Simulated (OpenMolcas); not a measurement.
# HF/def2-TZVPD (RICD fitting, core potential) run of MoH2O4 (molybdic acid)

What is the vertical singlet–triplet gap of MoH2O4 (molybdic acid) at HF/def2-TZVPD (RICD fitting, core potential)? 

The calculation is run with OpenMolcas 26.06.

### Step 1. The molecule

MoH2O4 has 7 atoms, charge 0, and is taken as a singlet. As SMILES, `[O]=[Mo](=[O])([OH])[OH]`. Geometry: a GFN2-xTB relaxation, a rough one for these elements and not checked as a minimum. This is one conformer, not always the lowest.

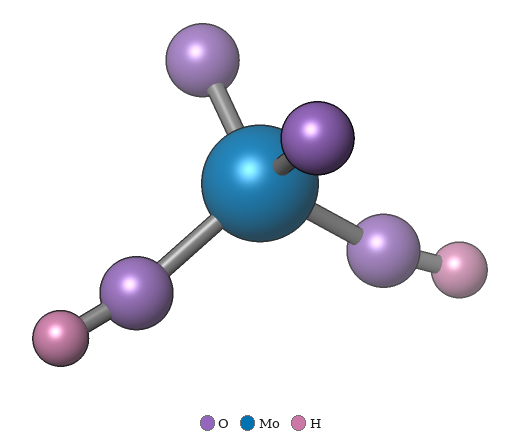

The structure, seen from a chosen angle (oxygen purple, molybdenum blue, hydrogen pink).

### Step 2. A single-point energy at HF/def2-TZVPD (RICD fitting, core potential)

Input file struct.xyz:

```xyz
7

O     -0.178920    -1.889350    -0.117030
Mo     0.102940    -0.308820     0.233160
O      0.867970    -0.183030     1.682010
O     -1.439200     0.536830     0.329310
O      1.136310     0.375710    -1.018220
H     -2.321150     0.864200     0.533560
H      1.832050     0.604470    -1.642800
```

Input file job.input:

```
>>> EXPORT MOLCAS_PRINT=2

&GATEWAY
 BASLIB
 $CurrDir
 COORD
 struct.xyz
 BASIS
 def2-TZVPD
 GROUP
 NoSym
 RICD

&SEWARD

&SCF
 PRORBITALS
 0
```

The basis set def2-TZVPD is read from a file made from the Basis Set Exchange's data (not shown).

Command:

```bash
$ export MOLCAS_MEM=1860
$ pymolcas job.input > job.log
```

The program printed, shortened:

```text
--- Start Module: gateway ---
[...]
--- Stop Module: gateway /rc=_RC_ALL_IS_WELL_ ---
--- Start Module: seward ---
[...]
      Basis functions          218
--- Stop Module: seward /rc=_RC_ALL_IS_WELL_ ---
[...]
--- Start Module: scf ---
[...]
       Convergence after  14 Iterations
[...]
::    Total SCF energy                               -368.3474017677
[...]
      Total spin, S                                     0.0000000000
[...]
      Total electronic charge=   48.000000
      Total            charge=   -0.000000
[...]
      Dipole Moment (debye):
      Origin of the operator (angstrom)=    0.0962   -0.2886    0.2180
                   X= -1.0913E+00               Y=  3.2791E+00               Z= -2.4780E+00           Total=  4.2525E+00
      Quadrupole Moment (debye*angstrom):
[...]
--- Stop Module: scf /rc=_RC_ALL_IS_WELL_ ---
[...]
```

It took 32 s on 1 thread of Arm Neoverse V1, shared host; peak memory 0.28 GiB.

### Step 3. The triplet at the same level

struct.xyz is that of step 2.

Input file job.inp:

```
>>> EXPORT MOLCAS_PRINT=2

&GATEWAY
  BasLib = $CurrDir
  Coord = struct.xyz
  Basis = def2-TZVPD
  Group = NoSym
  RICD

&SEWARD

&SCF
  UHF
  Spin = 3
  PrOrbitals = 0
```

The basis set def2-TZVPD is read from a file made from the Basis Set Exchange's data (not shown).

Command:

```bash
$ export MOLCAS_MEM=1860
$ pymolcas job.inp > job.log
```

The program printed, shortened:

```text
--- Start Module: gateway ---
[...]
--- Stop Module: gateway /rc=_RC_ALL_IS_WELL_ ---
--- Start Module: seward ---
[...]
      Basis functions          218
--- Stop Module: seward /rc=_RC_ALL_IS_WELL_ ---
[...]
--- Start Module: scf ---
[...]
       Convergence after  23 Iterations
[...]
::    Total SCF energy                               -368.2275653280
[...]
      Total spin, S                                     1.0406215622
[...]
      Total electronic charge=   48.000000
      Total            charge=   -0.000000
[...]
      Dipole Moment (debye):
      Origin of the operator (angstrom)=    0.0962   -0.2886    0.2180
                   X= -5.1343E-01               Y=  1.5441E+00               Z= -1.1665E+00           Total=  2.0021E+00
      Quadrupole Moment (debye*angstrom):
[...]
--- Stop Module: scf /rc=_RC_ALL_IS_WELL_ ---
[...]
```

Wall time 91 s (1 thread of Arm Neoverse V1, shared host); peak memory 0.29 GiB.

### Step 4. What came out

Level: HF/def2-TZVPD (RICD fitting, core potential).

| quantity | value |
| --- | --- |
| singlet: total energy | -368.34740 Eh |
| singlet: dipole moment | 4.25 D |
| singlet: HOMO energy | -12.71 eV |
| singlet: LUMO energy | 1.02 eV |
| singlet: HOMO–LUMO gap | 13.73 eV |
| triplet: total energy | -368.22757 Eh |
| triplet: dipole moment | 2.00 D |
| triplet: HOMO energy (highest over α and β) | -8.19 eV |
| triplet: LUMO energy (lowest over α and β) | -0.18 eV |
| triplet: ⟨S²⟩ | 2.124 |
| vertical energy of the triplet above the singlet | 3.261 eV |

**Reading.** At this shape the triplet lies 3.26 eV (75 kcal/mol) above the singlet. Mulliken charges (singlet) run from -0.95 on O4 to +3.15 on Mo2; in a basis this large or diffuse they mean little. ⟨S²⟩ (triplet) is 2.12 where a pure triplet has 2.00: the reference is spin-contaminated.
